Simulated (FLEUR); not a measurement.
# How the basis cutoff moves the magnetism of 1 ML Co on Os(0001), hcp site, 2 substrate layers, part 4 of 4

Wanted: the cheapest choice of the basis cutoff that holds the magnetic results of 1 ML Co on Os(0001), hcp site, 2 substrate layers.

FLEUR MaX-R8.1; LDA (VWN); all-electron FLAPW film, Dirac cores, scalar-relativistic bands.

So far, largest spin moment in the muffin-tin sphere (μB): step 4 (rung 2 (Kmax 2.7 1/bohr), start ferro +) 1.54; step 6 (rung 3 (Kmax 3.24 1/bohr), start ferro +) 1.53; step 7 (rung 3 (Kmax 3.24 1/bohr), start antiferro q=(0,1/2,0) +-) 1.31; step 8 (rung 4 (Kmax 3.78 1/bohr), start ferro +) 1.55; step 9 (rung 4 (Kmax 3.78 1/bohr), start antiferro q=(0,1/2,0) +-) 1.35.

## Step 10: Rung 5 (Kmax 4.32 1/bohr), start ferro +

The k list default-1 (kpts.xml, not shown) is a Γ-centred 12×12×1 mesh.

inp.xml

```
<?xml version="1.0" encoding="UTF-8" standalone="no"?>
<fleurInput fleurInputVersion="0.39">
   <comment>
      CoOs2
   </comment>
   <calculationSetup>
      <cutoffs Kmax="4.32" Gmax="13.0" GmaxXC="13.0" numbands="0"/>
      <scfLoop itmax="120" minDistance="0.00002" maxIterBroyd="15" imix="Anderson" alpha="0.03" precondParam="0.0" spinf="2.0" sdNocoIR="T"/>
      <coreElectrons ctail="T" frcor="F" kcrel="0" coretail_lmax="0"/>
      <xcFunctional name="vwn" relativisticCorrections="F"/>
      <magnetism jspins="2"/>
      <soc l_soc="F" theta="0.0" phi="0.0" spav="F"/>
      <expertModes spex="0" secvar="F"/>
      <geometryOptimization l_f="F" forcealpha="1.0" forcemix="BFGS" epsdisp="0.00001" epsforce="0.00001"/>
      <ldaU l_linMix="F" mixParam="0.05" spinf="1.0"/>
   </calculationSetup>
   <cell>
      <bzIntegration valenceElectrons="45.0" mode="hist" fermiSmearingEnergy="0.00183747">
         <kPointListSelection listName="default-1"/>
         <xi:include xmlns:xi="http://www.w3.org/2001/XInclude" href="kpts.xml"> </xi:include>
      </bzIntegration>
      <xi:include xmlns:xi="http://www.w3.org/2001/XInclude" href="sym.xml"> </xi:include>
      <filmLattice scale="1.0" dVac="13.53" dTilda="16.03">
         <bravaisMatrixFilm>
            <row-1>    5.1667001356448914     0.0000000143052268</row-1>
            <row-2>   -2.5833500802096001     4.4744935640505812</row-2>
         </bravaisMatrixFilm>
         <vacuumEnergyParameters vacuum="1" spinUp="-.25" spinDown="-.25"/>
         <vacuumEnergyParameters vacuum="2" spinUp="-.25" spinDown="-.25"/>
      </filmLattice>
   </cell>
   <atomSpecies>
      <species name="Osmium (Os)" element="Os" atomicNumber="76">
         <mtSphere radius="2.35" gridPoints="777" logIncrement="0.017"/>
         <atomicCutoffs lmax="8" lnonsphr="6"/>
         <electronConfig flipSpins="F">
            <coreConfig>(1s1/2) (2s1/2) (2p1/2) (2p3/2) (3s1/2) (3p1/2) (3p3/2) (4s1/2) (3d3/2) (3d5/2) (4p1/2) (4p3/2) (5s1/2) (4d3/2) (4d5/2) (4f5/2) (4f7/2)</coreConfig>
            <valenceConfig>(5p1/2) (5p3/2) (6s1/2) (5d3/2) (5d5/2)</valenceConfig>
            <stateOccupation state="(5d3/2)" spinUp="1.200000" spinDown="1.200000"/>
            <stateOccupation state="(5d5/2)" spinUp="1.800000" spinDown="1.800000"/>
         </electronConfig>
         <energyParameters s="6" p="6" d="5" f="5"/>
         <lo type="SCLO" l="1" n="5" eDeriv="0"/>
      </species>
      <species name="Cobalt (Co2.000" element="Co" atomicNumber="27">
         <mtSphere radius="2.35" gridPoints="777" logIncrement="0.016"/>
         <atomicCutoffs lmax="8" lnonsphr="6"/>
         <electronConfig flipSpins="F">
            <coreConfig>(1s1/2) (2s1/2) (2p1/2) (2p3/2)</coreConfig>
            <valenceConfig>(3s1/2) (3p1/2) (3p3/2) (4s1/2) (3d3/2) (3d5/2)</valenceConfig>
            <stateOccupation state="(3d3/2)" spinUp="1.5" spinDown="1.3"/>
            <stateOccupation state="(3d5/2)" spinUp="3.0" spinDown="1.2"/>
         </electronConfig>
         <energyParameters s="4" p="4" d="3" f="4"/>
         <lo type="SCLO" l="0" n="3" eDeriv="0"/>
         <lo type="SCLO" l="1" n="3" eDeriv="0"/>
      </species>
   </atomSpecies>
   <atomGroups>
      <atomGroup species="Osmium (Os)">
         <filmPos label="                   1">.0000000000 .0000000000 -4.0130478001</filmPos>
         <force calculate="T" relaxXYZ="TTT"/>
      </atomGroup>
      <atomGroup species="Osmium (Os)">
         <filmPos label="                   2">-1.000/3.000 1.000/3.000 .0684818090</filmPos>
         <force calculate="T" relaxXYZ="TTT"/>
      </atomGroup>
      <atomGroup species="Cobalt (Co2.000">
         <filmPos label="                   3">.0000000000 .0000000000 4.0130478001</filmPos>
         <force calculate="T" relaxXYZ="TTT"/>
      </atomGroup>
   </atomGroups>
   <output dos="F" band="F" slice="F">
      <bandDOS minEnergy="-.5*Htr" maxEnergy="0.5*Htr" sigma="0.015" storeEVData="T"/>
      <plotting iplot="0" polar="F">
         <plot TwoD="T" vec1="  1.0  0.0  0.0" vec2="  0.0  1.0  0.0" vec3="  0.0  0.0  1.0" zero="  0.0  0.0 -0.5" file="plot"/>
      </plotting>
      <moessbauerParams electricFieldGradient="F" isomerShift="F" coreHyperfine="F" valenceHyperfine="F"/>
   </output>
</fleurInput>
```

crystal.txt

```
CoOs2
&input film=T cartesian=F /
2.73409996739  0.00000000757  0.00000000000
-1.36704999025  2.36780002446  0.00000000000
0.00000000000  0.00000000000  1.00000000000
1.8897261246
1.0 1.0 1.0

3
76 0.00000000000  0.00000000000  -4.01304780007
76 0.66666666667  0.33333333333  0.06848180900
27 0.00000000000  0.00000000000  4.01304780007 : 2.000

&kpt div1=12 div2=12 div3=1 gamma=T /
```

Run with:

```
$ OMP_NUM_THREADS=1 inpgen -f crystal.txt > inpgen.log  # inp.xml is then edited as shown
$ OMP_NUM_THREADS=1 mpirun -n 4 fleur_MPI > fleur.log
```

Output:

```text
[banner, memory and clock lines left out]
Welcome to FLEUR        (www.flapw.de)
      MaX-Release 8.1          (www.max-centre.eu)

 ========== k-point set info ==========
 Selected k-point list: default-1
 k-point list type: mesh
 0 x 0 x 0
 Number of k points: 20

 [... set-up left out ...]
 Iteration:     1   Distance:      18.01487152 me/bohr^3
 Iteration:     2   Distance:      28.64339693 me/bohr^3
 Iteration:     3   Distance:      16.14395714 me/bohr^3
 Iteration:     4   Distance:      18.52805550 me/bohr^3
 Iteration:     5   Distance:      12.81622119 me/bohr^3
[...]
<sumOfEigenvalues value="   -22087.6276879930">
               <coreElectrons value="-22036.7783591654"/>
               <valenceElectrons value="-50.8493288276"/>
            </sumOfEigenvalues>
         [... left out ...]
            <freeEnergy value="-35935.4216983674"/>
            <extrapolationTo0K value="-35935.4212801290"/>
         </totalEnergy>
         <densityConvergence units="me/bohr^3">
            <chargeDensity spin="1" distance="0.0000057400"/>
            <chargeDensity spin="2" distance="0.0000036628"/>
            <overallChargeDensity distance="0.0000043126"/>
            <spinDensity distance="0.0000086098"/>
         </densityConvergence>
      </iteration>
```

Wall time 63 s (4 MPI ranks of Intel Xeon 6975P-C (Granite Rapids), shared host); peak memory 0.39 GiB; 4.2 min of CPU time.

Numbers from this step:

- free energy: -977852.6397 eV
- program's band gap on this mesh (in a metal only a level spacing): 0.02694 eV
- magnetization: 1.376 μB
- final state: ferromagnetic, with opposed induced moments
- largest moment: 1.558 μB

The largest moment is that of rung 4, at 1.7 times its CPU time.

## Step 11: Rung 5 (Kmax 4.32 1/bohr), start antiferro q=(0,1/2,0) +-

The k list default-1 (kpts.xml, not shown) is a Γ-centred 12×6×1 mesh.

inp.xml, as its differences from that of step 10:

```diff
@@ -17,3 +17,3 @@
    <cell>
-      <bzIntegration valenceElectrons="45.0" mode="hist" fermiSmearingEnergy="0.00183747">
+      <bzIntegration valenceElectrons="90.0" mode="hist" fermiSmearingEnergy="0.00183747">
          <kPointListSelection listName="default-1"/>
@@ -24,4 +24,4 @@
          <bravaisMatrixFilm>
-            <row-1>    5.1667001356448914     0.0000000143052268</row-1>
-            <row-2>   -2.5833500802096001     4.4744935640505812</row-2>
+            <row-1>    5.1667001972688604     0.0000000000000000</row-1>
+            <row-2>   -5.1667001972688604     8.9489870356557599</row-2>
          </bravaisMatrixFilm>
@@ -57,2 +57,15 @@
       </species>
+      <species name="Cobalt (Co-2.000" element="Co" atomicNumber="27">
+         <mtSphere radius="2.35" gridPoints="777" logIncrement="0.016"/>
+         <atomicCutoffs lmax="8" lnonsphr="6"/>
+         <electronConfig flipSpins="F">
+            <coreConfig>(1s1/2) (2s1/2) (2p1/2) (2p3/2)</coreConfig>
+            <valenceConfig>(3s1/2) (3p1/2) (3p3/2) (4s1/2) (3d3/2) (3d5/2)</valenceConfig>
+            <stateOccupation state="(3d3/2)" spinUp="1.3" spinDown="1.5"/>
+            <stateOccupation state="(3d5/2)" spinUp="1.2" spinDown="3.0"/>
+         </electronConfig>
+         <energyParameters s="4" p="4" d="3" f="4"/>
+         <lo type="SCLO" l="0" n="3" eDeriv="0"/>
+         <lo type="SCLO" l="1" n="3" eDeriv="0"/>
+      </species>
    </atomSpecies>
@@ -64,3 +77,11 @@
       <atomGroup species="Osmium (Os)">
-         <filmPos label="                   2">-1.000/3.000 1.000/3.000 .0684818090</filmPos>
+         <filmPos label="                   2">.0000000000 1.000/2.000 -4.0130478001</filmPos>
+         <force calculate="T" relaxXYZ="TTT"/>
+      </atomGroup>
+      <atomGroup species="Osmium (Os)">
+         <filmPos label="                   3">-1.000/3.000 1.000/6.000 .0684818090</filmPos>
+         <force calculate="T" relaxXYZ="TTT"/>
+      </atomGroup>
+      <atomGroup species="Osmium (Os)">
+         <filmPos label="                   4">-1.000/3.000 -1.000/3.000 .0684818090</filmPos>
          <force calculate="T" relaxXYZ="TTT"/>
@@ -68,3 +89,7 @@
       <atomGroup species="Cobalt (Co2.000">
-         <filmPos label="                   3">.0000000000 .0000000000 4.0130478001</filmPos>
+         <filmPos label="                   5">.0000000000 .0000000000 4.0130478001</filmPos>
+         <force calculate="T" relaxXYZ="TTT"/>
+      </atomGroup>
+      <atomGroup species="Cobalt (Co-2.000">
+         <filmPos label="                   6">.0000000000 1.000/2.000 4.0130478001</filmPos>
          <force calculate="T" relaxXYZ="TTT"/>
```

crystal.txt

```
CoOs2
&input film=T cartesian=F /
2.73410000000  0.00000000000  0.00000000000
-2.73410000000  4.73560000000  0.00000000000
0.00000000000  0.00000000000  1.00000000000
1.8897261246
1.0 1.0 1.0

6
76 0.00000000000  0.00000000000  -4.01304780007
76 0.00000000000  0.50000000000  -4.01304780007
76 0.66666650000  0.16666650000  0.06848180900
76 0.66666650000  0.66666650000  0.06848180900
27 0.00000000000  0.00000000000  4.01304780007 : 2.000
27 0.00000000000  0.50000000000  4.01304780007 : -2.000

&kpt div1=12 div2=6 div3=1 gamma=T /
```

Output:

```text
[banner, memory and clock lines left out]
Welcome to FLEUR        (www.flapw.de)
      MaX-Release 8.1          (www.max-centre.eu)

 ========== k-point set info ==========
 Selected k-point list: default-1
 k-point list type: mesh
 0 x 0 x 0
 Number of k points: 40

 [... set-up left out ...]
 Iteration:     1   Distance:      20.01708774 me/bohr^3
 Iteration:     2   Distance:      35.23978039 me/bohr^3
 Iteration:     3   Distance:      19.47796668 me/bohr^3
 Iteration:     4   Distance:      20.45205509 me/bohr^3
 Iteration:     5   Distance:      12.32799512 me/bohr^3
[...]
<sumOfEigenvalues value="   -44175.7240329764">
               <coreElectrons value="-44073.9538377424"/>
               <valenceElectrons value="-101.7701952340"/>
            </sumOfEigenvalues>
            <densityCoulombPotentialIntegral value="-123505.3027244035"/>
            <densityEffectivePotentialIntegral value="-125415.6940682079"/>
            <chargeDenXCDenIntegral value="-1439.4731720224"/>
            <FockExchangeEnergyValence value="0.0000000000"/>
            <FockExchangeEnergyCore value="0.0000000000"/>
         [... left out ...]
            <atomTypeDependentContributions atomType="4">
[... rest left out ...]
```

It took 15 min on 4 MPI ranks; peak memory 1.8 GiB; 59 min of CPU time.

Numbers from this step:

```yaml
free_energy: -1955705.0866 eV
program_s_band_gap_on_this_mesh_in_a_metal_only_a_level_spacing: 0.002805 eV
magnetization: 0 μB
final_state: antiferromagnetic
largest_moment: 1.351 μB
```

This start lies +96.4 meV a seeded atom from the first, a change of +0.1 meV since rung 4; its largest moment is 1.35 μB.

## Step 12: The rungs together

Ladder, by row:

```tsv
rung	Kmax (1/bohr)	state from the first start	state from the second start	second less first (meV a seeded atom)	moment, first (μB)	moment, second (μB)	CPU time (s), all starts
1	2.16	non-magnetic	non-magnetic	0.001328	0	0	850.8
2	2.7	ferromagnetic	antiferromagnetic	106.4	1.542	1.34	710.7
3	3.24	ferromagnetic	antiferromagnetic	94.95	1.534	1.312	970.3
4	3.78	ferromagnetic	antiferromagnetic	96.34	1.554	1.346	1870
5	4.32	ferromagnetic	antiferromagnetic	96.44	1.558	1.351	3805
```

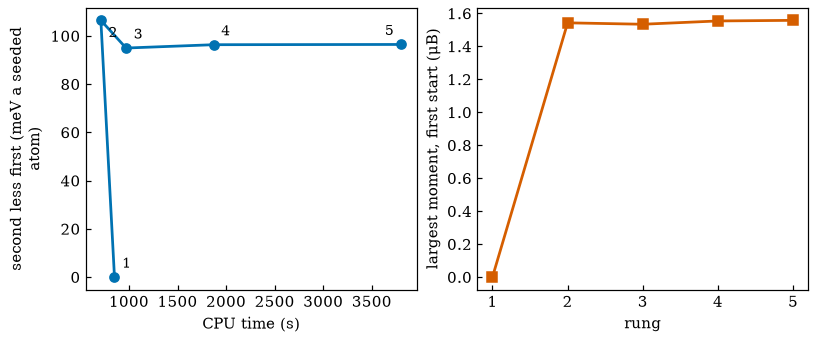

Result against cost, rungs numbered as in the table, and the moment by rung.

## Step 13: Summary of results

```json
{
 "range of the moment in the table, first start": "0 to 1.56 μB",
 "range of CPU time": "12 min to 63 min",
 "range of the energy difference": "0.00133 to 106 meV a seeded atom",
 "first rung from which all stay within 4.8 meV of the last, moments within 0.06 μB": "3"
}
```

**Reading.** From rung 3 on the result stays within 1.5 meV of the last rung, inside the margin of 4.8 meV (5 % of the last value, 2 meV at least; moments within 0.06 μB), at 25 % of the last rung's cost. Differences are of free energies, so a wide smearing enters them. The end states change along the ladder, as the table shows. Core electrons leak out of the spheres (0.024 e), which costs some accuracy. A substrate of 2 unrelaxed layers is a model; thickness and relaxation can move these numbers.

[Logs and program files are shortened in this print: banners, set-up blocks, solver, clock and traceback lines can be left out without a mark of their own.]

[Logs are printed without paths, hosts, clocks, repeated set-up lines and the standing remarks that a program may print on its own settings, such as how far it seeks lower states.]

[Hosts, paths, dates, database ids (printed as entryN), source tags and the programs' standing remarks are cut or masked in the printed files.]

[Where a cell is said to come from a database of computed structures, the database is the Materials Project.]
